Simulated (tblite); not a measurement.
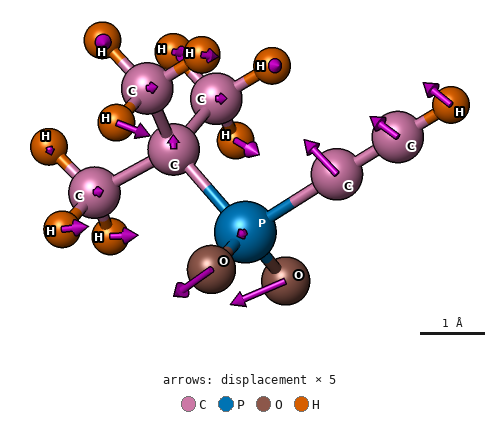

A relaxation of C$_{6}$H$_{10}$O$_{2}$P (charge −1). The starting structure is drawn; purple arrows show the displacements, 5 times their true length. The two geometries are superimposed by the best rigid fit.

A ball-and-stick model, seen from a free direction.

Computed with tblite, GFN2-xTB geometry optimisation, gas phase. 

### What did the optimiser do to the structure, and how much energy did it gain?

The largest moves after the best rigid fit, 0.19 Å, are those of O atoms. By element the largest moves are O 0.19 Å, C 0.16 Å, H 0.13 Å, P 0.04 Å. Near-neighbour distances that change, for instance: O–P 1.519 → 1.489 Å, C–C 1.541 → 1.518 Å, C–P 1.855 → 1.878 Å, C–H 1.105 → 1.094 Å. Bond angles that change, for instance: C–P–O 100.1° → 108.7°, C–P–O 101.2° → 108.6°, C–P–C 104.7° → 97.8°. Over 53 geometry steps the energy falls by 0.342 eV.

Timing: the GFN2-xTB geometry optimisation behind this (19 atoms in its input) took 0.4 s of wall time on one thread of Arm Neoverse V1, with a peak memory of 0.18 GiB. The host was shared, so the time is rough.
